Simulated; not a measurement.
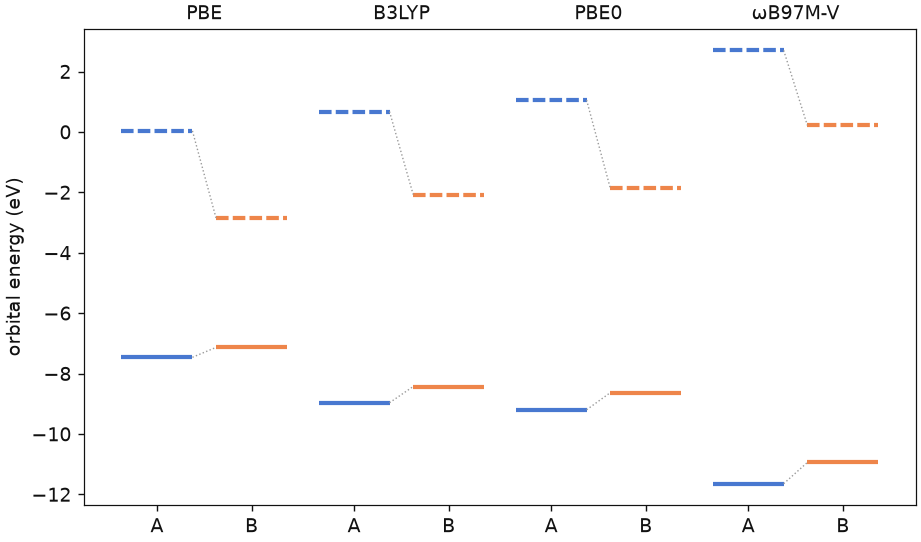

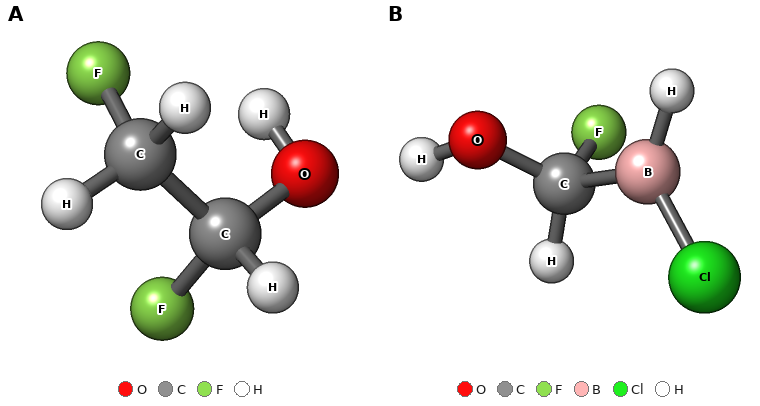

One change: A, C₂H₄F₂O (SMILES O[C@H](F)CF), becomes B, CH₃BClFO (SMILES O[C@@H](F)BCl). CH₂F (bound through C) on C is replaced by BHCl (bound through B). HOMO (solid) and LUMO (dashed) computed in def2-TZVPP at PBE0-D4/def2-TZVP geometries, both minima by their frequencies, gas phase. Empty levels above zero depend strongly on the basis.

Question: What does the change do to HOMO and LUMO?

Answer: PBE: the HOMO rises by 0.33 eV, the LUMO falls by 2.89 eV, and the separation goes from 7.50 to 4.28 eV. B3LYP: the HOMO rises by 0.54 eV, the LUMO falls by 2.75 eV, and the separation goes from 9.64 to 6.36 eV. PBE0: the HOMO rises by 0.57 eV, the LUMO falls by 2.91 eV, and the separation goes from 10.25 to 6.78 eV. ωB97M-V: the HOMO rises by 0.70 eV, the LUMO falls by 2.48 eV, and the separation goes from 14.35 to 11.16 eV.

Question: Do the functionals agree on the effect?

Answer: They agree on the direction for both levels; the HOMO shift lies between 0.33 and 0.70 eV and the LUMO shift between −2.91 and −2.48 eV, while the separations themselves differ by up to 6.9 eV between functionals.

Caveats: one conformer of each flexible molecule.
